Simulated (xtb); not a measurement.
# doublet [C2H3BrCl2]+ at 3 levels

We compute a comparison of 3 runs (GFN2-xTB, GFN0-xTB, GFN1-xTB) of doublet [C2H3BrCl2]+. 

Program for the calculation: xtb 6.7.1.

10 further runs of the same task are left out: 10 set aside as unsound or not needed.

## (1) The structure to begin with

[C2H3BrCl2]+ has 8 atoms, charge +1, and is taken as a doublet. As SMILES of the parent species, `ClC(Cl)CBr`. The coordinates come from a GFN2-xTB relaxation. This is one conformer, not always the lowest. That shape belongs to the parent species and isn't relaxed for this state.

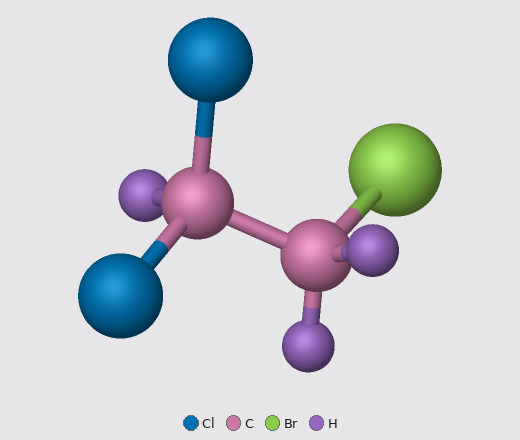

The structure, seen from a chosen angle (chlorine blue, carbon pink, bromine green, hydrogen purple).

## (2) Energy and forces at GFN2-xTB (run 1)

File struc.xyz:

```xyz
8

Cl     0.36114000     1.78093000     1.04746000
C      0.28377000     0.04114000     0.68038000
Cl     1.91488000    -0.66883000     0.80306000
C     -0.23863000    -0.19383000    -0.71846000
Br    -2.10473000     0.32658000    -0.83111000
H     -0.34053000    -0.43140000     1.44246000
H      0.30867000     0.39814000    -1.45090000
H     -0.18458000    -1.25273000    -0.97289000
```

Run with:

```sh
$ xtb struc.xyz -c 1 --uhf 1 --gfn 2 --json --grad --parallel 1 > xtb.out
```

Output:

```text
* xtb version 6.7.1
[...]
          :  # basis functions                  41          :
[...]
          :  # electrons                        31          :
[...]
          :  Hamiltonian                  GFN2-xTB          :
[...]
          :  net charge                          1          :
          :  unpaired electrons                  1          :
[...]
   *** convergence criteria satisfied after 28 iterations ***
[...]
         ::                     SUMMARY                     ::
         :::::::::::::::::::::::::::::::::::::::::::::::::::::
         :: total energy             -18.452326884268 Eh    ::
         :: gradient norm              0.017975260316 Eh/a0 ::
         :: HOMO-LUMO gap              5.222556974828 eV    ::
         ::.................................................::
         :: SCC energy               -18.530054409952 Eh    ::
         :: -> isotropic ES            0.110377658233 Eh    ::
         :: -> anisotropic ES         -0.007284722011 Eh    ::
         :: -> anisotropic XC          0.001316767353 Eh    ::
         :: -> dispersion             -0.006099466773 Eh    ::
         :: repulsion energy           0.077727525683 Eh    ::
         :: add. restraining           0.000000000000 Eh    ::
         :: total charge               1.000000000572 e     ::
         :::::::::::::::::::::::::::::::::::::::::::::::::::::
[...]
        16        1.2581           -0.6371277             -17.3371 (HOMO)
        17                         -0.4452022             -12.1146 (LUMO)
[...]
     #   Z          covCN         q      C6AA      α(0)
     1  17 Cl       1.068     0.121    95.645    14.962
     2   6 C        3.757     0.095    19.058     6.224
     3  17 Cl       1.068     0.117    95.775    14.972
     4   6 C        3.816    -0.023    20.966     6.517
     5  35 Br       1.013     0.163   180.557    21.666
     6   1 H        0.924     0.189     1.156     1.682
     7   1 H        0.926     0.167     1.279     1.769
     8   1 H        0.926     0.170     1.267     1.760
[...]
     #   Z sym  total        # sym  WBO       # sym  WBO       # sym  WBO
 ---------------------------------------------------------------------------
     1  17 Cl   1.293 --     2 C    1.001     3 Cl   0.150
     2   6 C    3.904 --     1 Cl   1.001     3 Cl   0.995     4 C    0.981
                             6 H    0.908
     3  17 Cl   1.289 --     2 C    0.995     1 Cl   0.150     5 Br   0.113
     4   6 C    3.889 --     5 Br   1.000     2 C    0.981     7 H    0.937
                             8 H    0.933
     5  35 Br   1.254 --     4 C    1.000     3 Cl   0.113
     6   1 H    0.946 --     2 C    0.908
     7   1 H    0.961 --     4 C    0.937
     8   1 H    0.962 --     4 C    0.933
 ---------------------------------------------------------------------------
[...]
molecular dipole:
                 x           y           z       tot (Debye)
 q only:       -0.165      -0.052       0.059
   full:        0.452       0.128       0.315       1.438
molecular quadrupole (traceless):
[...]
          | TOTAL ENERGY              -18.452326884268 Eh   |
          | GRADIENT NORM               0.017975260316 Eh/α |
          | HOMO-LUMO GAP               5.222556974828 eV   |
           -------------------------------------------------
[...]
```

Standard error:

```text
normal termination of xtb
```

It took 0.11 s on 1 thread of Intel Xeon Platinum 8375C at 2.90GHz (Ice Lake), shared host.

## (3) Energy and forces at GFN0-xTB (run 2)

File .CHRG:

```
1
```

File .UHF:

```
1
```

File input.xyz:

```xyz
8

Cl     0.36114000     1.78093000     1.04746000
C      0.28377000     0.04114000     0.68038000
Cl     1.91488000    -0.66883000     0.80306000
C     -0.23863000    -0.19383000    -0.71846000
Br    -2.10473000     0.32658000    -0.83111000
H     -0.34053000    -0.43140000     1.44246000
H      0.30867000     0.39814000    -1.45090000
H     -0.18458000    -1.25273000    -0.97289000
```

Run with:

```sh
$ xtb --grad --gfn 0 -- input.xyz | tee input.out
```

Output, cut to the lines that bear on the results:

```text
* xtb version 6.7.1
[...]
          :  # basis functions                  44          :
[...]
          :  # electrons                        31          :
[...]
 Zeroth order Hamiltonian       ...        0 min,  0.001 sec ( 10.695%)
[...]
         ::                     SUMMARY                     ::
         :::::::::::::::::::::::::::::::::::::::::::::::::::::
         :: total energy             -16.291183835846 Eh    ::
         :: gradient norm              0.021172082454 Eh/a0 ::
         :: HOMO-LUMO gap              4.571214279332 eV    ::
         ::.................................................::
         :: H0 energy                -17.785778756383 Eh    ::
         :: repulsion energy           0.083898275284 Eh    ::
         :: electrostat energy         1.413137443248 Eh    ::
         :: -> Gsolv                   0.000000000000 Eh    ::
         ::    -> Gsasa                0.000000000000 Eh    ::
         ::    -> Gshift               0.000000000000 Eh    ::
         :: dispersion energy         -0.002440797994 Eh    ::
         :: short-range corr.          0.000000000000 Eh    ::
         :: add. restraining           0.000000000000 Eh    ::
         :: total charge               1.000000000000 e     ::
         :::::::::::::::::::::::::::::::::::::::::::::::::::::
[...]
        16        1.3962           -0.4203749             -11.4390 (HOMO)
        17                         -0.2523858              -6.8678 (LUMO)
[...]
          | TOTAL ENERGY              -16.291183835846 Eh   |
          | GRADIENT NORM               0.021172082454 Eh/α |
          | HOMO-LUMO GAP               4.571214279332 eV   |
           -------------------------------------------------
[...]
```

Standard error:

```text
normal termination of xtb
```

Wall time 0.081 s (1 thread of Intel Xeon Platinum 8375C at 2.90GHz (Ice Lake), shared host).

## (4) Energy and gradient at GFN1-xTB (run 3)

File geom.xyz:

```xyz
8

Cl     0.36114000     1.78093000     1.04746000
C      0.28377000     0.04114000     0.68038000
Cl     1.91488000    -0.66883000     0.80306000
C     -0.23863000    -0.19383000    -0.71846000
Br    -2.10473000     0.32658000    -0.83111000
H     -0.34053000    -0.43140000     1.44246000
H      0.30867000     0.39814000    -1.45090000
H     -0.18458000    -1.25273000    -0.97289000
```

Run with:

```sh
$ xtb geom.xyz --gfn 1 --grad --chrg 1 -u 1 --json > xtb.out 2> xtb.err
```

Output:

```text
* xtb version 6.7.1
[...]
          :  # basis functions                  44          :
[...]
          :  # electrons                        31          :
[...]
          :  Hamiltonian                  GFN1-xTB          :
[...]
          :  net charge                          1          :
          :  unpaired electrons                  1          :
[...]
   *** convergence criteria satisfied after 17 iterations ***
[...]
         ::                     SUMMARY                     ::
         :::::::::::::::::::::::::::::::::::::::::::::::::::::
         :: total energy             -17.666052162324 Eh    ::
         :: gradient norm              0.029265356478 Eh/a0 ::
         :: HOMO-LUMO gap              4.894540178448 eV    ::
         ::.................................................::
         :: SCC energy               -17.745330547710 Eh    ::
         :: -> electrostatic           0.116041440450 Eh    ::
         :: repulsion energy           0.083065000128 Eh    ::
         :: dispersion energy         -0.003786614741 Eh    ::
         :: halogen bond corr.         0.000000000000 Eh    ::
         :: add. restraining           0.000000000000 Eh    ::
         :: total charge               1.000000000000 e     ::
         :::::::::::::::::::::::::::::::::::::::::::::::::::::
[...]
        16        1.1688           -0.6576970             -17.8968 (HOMO)
        17                         -0.4778259             -13.0023 (LUMO)
[...]
     #   Z sym  total        # sym  WBO       # sym  WBO       # sym  WBO
 ---------------------------------------------------------------------------
     1  17 Cl   1.342 --     2 C    1.001     3 Cl   0.175     5 Br   0.108
     2   6 C    3.916 --     1 Cl   1.001     3 Cl   0.995     4 C    0.972
                             6 H    0.938
     3  17 Cl   1.349 --     2 C    0.995     1 Cl   0.175     5 Br   0.129
     4   6 C    3.925 --     5 Br   0.977     2 C    0.972     7 H    0.971
                             8 H    0.966
     5  35 Br   1.259 --     4 C    0.977     3 Cl   0.129     1 Cl   0.108
     6   1 H    0.998 --     2 C    0.938
     7   1 H    1.002 --     4 C    0.971
     8   1 H    1.001 --     4 C    0.966
 ---------------------------------------------------------------------------
[...]
          | TOTAL ENERGY              -17.666052162324 Eh   |
          | GRADIENT NORM               0.029265356478 Eh/α |
          | HOMO-LUMO GAP               4.894540178448 eV   |
           -------------------------------------------------
[...]
```

Standard error:

```text
normal termination of xtb
```

Run time: 0.098 s. Hardware: 1 thread of Intel Xeon Platinum 8375C at 2.90GHz (Ice Lake), shared host.

## (5) Overview of the runs

```tsv
run	level	energy (Eh)	HOMO energy (eV)	LUMO energy (eV)	dispersion energy (kJ/mol)	wall time
1	GFN2-xTB	-18.452327	-17.34	-12.11	-16.01	0.11 s
2	GFN0-xTB	-16.291184	-11.44	-6.87	-6.41	0.081 s
3	GFN1-xTB	-17.666052	-17.90	-13.00	-9.94	0.098 s
```

## (6) What came out

```
                          quantity         value
               run 3: total energy  -17.66605 Eh
run 3: HOMO energy (partly filled)     -17.90 eV
                run 3: LUMO energy     -13.00 eV
          run 3: dispersion energy  -9.94 kJ/mol
   run 3: largest force on an atom    1.147 eV/Å
```

In words: Force-field and semi-empirical energies have zeros of their own, so their totals don't compare. All runs together took 0.29 s, the longest 0.11 s.
